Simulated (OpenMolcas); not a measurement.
# C2H4Br2 (1,1-dibromoethane): a chain of runs

We compute a single-point energy (singlet C2H4Br2, HF/ANO-RCC-MB), then the vertical excitations (singlet C2H4Br2, CASSCF(2,2)/ANO-RCC-VDZP), then the vertical excitations (singlet C2H4Br2, CASPT2(2,2)/ANO-RCC-VDZP), then a single-point energy (doublet [C2H4Br2]+, CASPT2(1,2)/ANO-RCC-VDZP) of C2H4Br2. 

The results are computed with OpenMolcas 26.06.

### 1 The structure to begin with

C2H4Br2 has 8 atoms, charge 0, and is taken as a singlet. As SMILES, `CC(Br)Br`. The coordinates come from a GFN2-xTB relaxation.

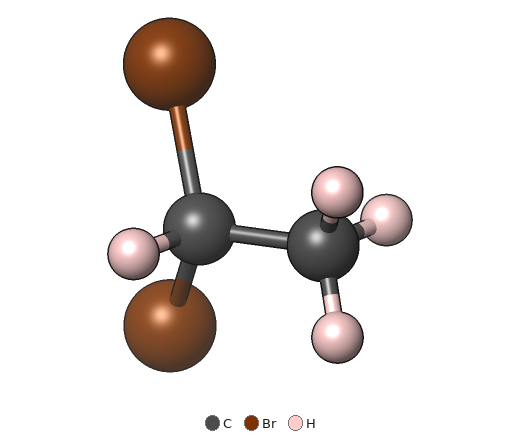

Viewed from a chosen angle; carbon dark grey, bromine brown, hydrogen pink.

### 2 A single-point energy at HF/ANO-RCC-MB (DKH2) (run 1)

File mol.xyz:

```xyz
8

C      0.199900     0.822780     0.019650
C     -0.179170    -0.630380     0.154240
Br     1.284940    -1.792260    -0.438310
Br    -1.789570    -1.037930    -0.885760
H      0.413190     1.072970    -1.018580
H     -0.618240     1.451910     0.368580
H      1.086540     1.031210     0.617580
H     -0.397590    -0.918290     1.182600
```

File step1.input:

```
&GATEWAY
 COORD = mol.xyz
 BASIS = ANO-RCC-MB
 GROUP = NoSym

&SEWARD

&SCF
 PRORBITALS = 1 1
```

The run is started by

```sh
export MOLCAS_MEM=1860
pymolcas step1.input > step1.log
```

Standard output:

```text
--- Start Module: gateway ---
[...]
--- Stop Module: gateway /rc=_RC_ALL_IS_WELL_ ---
--- Start Module: seward ---
[...]
      Basis functions           50
--- Stop Module: seward /rc=_RC_ALL_IS_WELL_ ---
[...]
--- Start Module: scf ---
[...]
       Convergence after  10 Iterations
[...]
::    Total SCF energy                              -5286.5794002422
[...]
      Total spin, S                                     0.0000000000
[...]
      Total electronic charge=   86.000000
      Total            charge=   -0.000000
[...]
      Dipole Moment (debye):
      Origin of the operator (angstrom)=   -0.2103   -1.1750   -0.5447
                   X=  1.9646E-01               Y=  1.6426E+00               Z=  1.3909E+00           Total=  2.1613E+00
      Quadrupole Moment (debye*angstrom):
[...]
--- Stop Module: scf /rc=_RC_ALL_IS_WELL_ ---
[...]
```

Run time: 9.3 s. Hardware: 1 thread of Arm Neoverse V1, shared host; peak memory 0.41 GiB.

### 3 The excited states at CASSCF(2,2)/ANO-RCC-VDZP (DKH2, RICD fitting, 3 states averaged) (run 2)

mol.xyz is that of step 2.

File step2.input:

```
&gateway
coord=mol.xyz
basis=ANO-RCC-MB
group=NoSym
&seward
&rasscf
fileorb=$CurrDir/step1.ScfOrb
spin=1
nactel=2 0 0
inactive=42
ras2=2
ciroot=3 3 1
orblisting=Nothing
>>> COPY $Project.RunFile RUNFIL1
>>> COPY $Project.RasOrb INPORB
&gateway
coord=mol.xyz
basis=ANO-RCC-VDZP
group=NoSym
ricd
&seward
>>> COPY $Project.RunFile RUNFIL2
&expbas
&rasscf
fileorb=$Project.ExpOrb
spin=1
nactel=2 0 0
inactive=42
ras2=2
ciroot=3 3 1
orblisting=Nothing
orbappear=Compact
```

The run is started by

```sh
export MOLCAS_MEM=1860
pymolcas step2.input > step2.log
```

Standard output:

```text
--- Start Module: gateway ---
[...]
--- Stop Module: gateway /rc=_RC_ALL_IS_WELL_ ---
[...]
      Basis functions           50
[...]
      Number of active orbitals                  2
[...]
      Spin quantum number                      0.0
[...]
      Active orbitals                            2
[...]
      Number of CSFs                             3
[...]
      Number of root(s) required                 3
[...]
      Convergence after 47 iterations
[...]
      Natural orbitals and occupation numbers for root  1
      sym 1:   1.998371   0.001629
      Natural orbitals and occupation numbers for root  2
      sym 1:   1.022148   0.977852
      Natural orbitals and occupation numbers for root  3
      sym 1:   0.001615   1.998385
      ************************************************************************************************************************
      *                                                    Final results                                                     *
[...]
::    RASSCF root number  1 Total energy:  -5286.55623448
::    RASSCF root number  2 Total energy:  -5286.33232398
::    RASSCF root number  3 Total energy:  -5285.96371786
[...]
      Basis functions          102
[...]
--- Start Module: expbas ---
[...]
--- Start Module: rasscf ---
[...]
      Convergence after 38 iterations
[...]
      Natural orbitals and occupation numbers for root  1
      sym 1:   0.001854   1.998146
      Natural orbitals and occupation numbers for root  2
      sym 1:   1.029320   0.970680
      Natural orbitals and occupation numbers for root  3
      sym 1:   1.998172   0.001828
[...]
::    RASSCF root number  1 Total energy:  -5286.74069588
::    RASSCF root number  2 Total energy:  -5286.51580240
::    RASSCF root number  3 Total energy:  -5286.20898003
[...]
      Total electronic charge=   86.000000
      Total            charge=   -0.000000
[...]
```

Wall time 36 s (1 thread of Arm Neoverse V1, shared host); peak memory 0.41 GiB.

The roots found:

```tsv
excited state	energy (eV)
1	6.120
2	14.469
```

Run 3 isn't shown in full; the table further down has it.

### 4 The doublet cation: the energy at CASPT2(1,2)/ANO-RCC-VDZP (DKH2, RICD fitting, ipea shift 0.25 Eh, pt2 variant SS) (run 4)

File step4.input:

```
&GATEWAY
 Coord
 8
 angstrom
 C        0.199900       0.822780       0.019650
 C       -0.179170      -0.630380       0.154240
 Br       1.284940      -1.792260      -0.438310
 Br      -1.789570      -1.037930      -0.885760
 H        0.413190       1.072970      -1.018580
 H       -0.618240       1.451910       0.368580
 H        1.086540       1.031210       0.617580
 H       -0.397590      -0.918290       1.182600
 Basis=ANO-RCC-VDZP
 Group=NoSym
 RICD

&SEWARD

&RASSCF
 FileOrb=$CurrDir/step2.RasOrb
 Spin=2
 Nactel=1 0 0
 Inactive=42
 Ras2=2
 OrbListing=Nothing
 OrbAppear=Compact

&CASPT2
 Imaginary=0.2

&RASSI
 NrOfJobIphs=1 all
 IphNames
 JOBMIX
 EJob
```

The run is started by

```sh
export MOLCAS_MEM=1860
pymolcas step4.input > step4.log
```

Standard output:

```text
--- Start Module: gateway ---
[...]
--- Stop Module: gateway /rc=_RC_ALL_IS_WELL_ ---
[...]
      Basis functions          102
[...]
      Number of active orbitals                  2
[...]
      Spin quantum number                      0.5
[...]
      Active orbitals                            2
[...]
      Number of CSFs                             2
[...]
      Number of root(s) required                 1
[...]
      Convergence after 26 iterations
[...]
      printout of CI-coefficients larger than  0.05 for root  1
      energy=   -5286.395599
      conf/sym  11     Coeff  Weight
             2  0u   1.00000 1.00000
      Natural orbitals and occupation numbers for root  1
      sym 1:   0.000000   1.000000
      ************************************************************************************************************************
      *                                                    Final results                                                     *
[...]
::    RASSCF root number  1 Total energy:  -5286.39559915
[...]
      Total electronic charge=   85.000000
      Total            charge=    1.000000
[...]
      Dipole Moment (debye):
      Origin of the operator (angstrom)=   -0.2103   -1.1750   -0.5447
                   X=  3.6144E+00               Y=  1.0580E+00               Z=  1.9925E+00           Total=  4.2607E+00
      Center of Charge (angstrom)
[...]
      E2 (Variational):          -0.5114130159
      Total energy:           -5286.9070121658
[...]
      Reference weight:           0.82800
[...]
::    CASPT2 Root  1     Total energy:  -5286.90701217
[...]
::    RASSI State    1     Total energy:   -5286.90701216583329
[...]
  SPIN-FREE ENERGIES:
  (Shifted by EMIN (a.u.) =      -5286.9070121658)
 SF State       Relative EMIN(au)   Rel lowest level(eV)    D:o, cm**(-1)
     1             0.0000000000        0.0000000000              0.0000
[...]
```

It took 20 s on 1 thread of Arm Neoverse V1, shared host; peak memory 0.24 GiB.

### 5 Overview of the runs

```tsv
run	level	integral approximation	task	partner	energy (Eh)	dipole moment (D) of the reference	wall time
1	HF/ANO-RCC-MB (DKH2)	none	energy	base	-5286.579400	2.16	9.3 s
2	CASSCF(2,2)/ANO-RCC-VDZP (DKH2, RICD fitting, 3 states averaged)	RICD	excited	base	-5286.740696	2.77	36 s
3	CASPT2(2,2)/ANO-RCC-VDZP (DKH2, RICD fitting, ipea shift 0.25 Eh, pt2 variant MS, 3 states averaged)	RICD	excited	base	-5287.282871	2.77	16 s
4	CASPT2(1,2)/ANO-RCC-VDZP (DKH2, RICD fitting, ipea shift 0.25 Eh, pt2 variant SS)	RICD	energy	cation	–	–	20 s
```

### 6 Outcome

| quantity | value |
| --- | --- |
| run 3, CASPT2(2,2)/ANO-RCC-VDZP: energy of the lowest of 3 roots | -5287.28287 Eh |
| run 3, CASPT2(2,2)/ANO-RCC-VDZP: dipole moment (CASSCF density) | 2.77 D |
| run 3, CASPT2(2,2)/ANO-RCC-VDZP: lowest excitation energy within this active space | 5.62 eV |

In run 1 the basis is minimal, so the values are rough. All runs together took 80 s, the longest 36 s. 1 of the 4 runs ended normally but are set aside, since settings or state are in doubt.
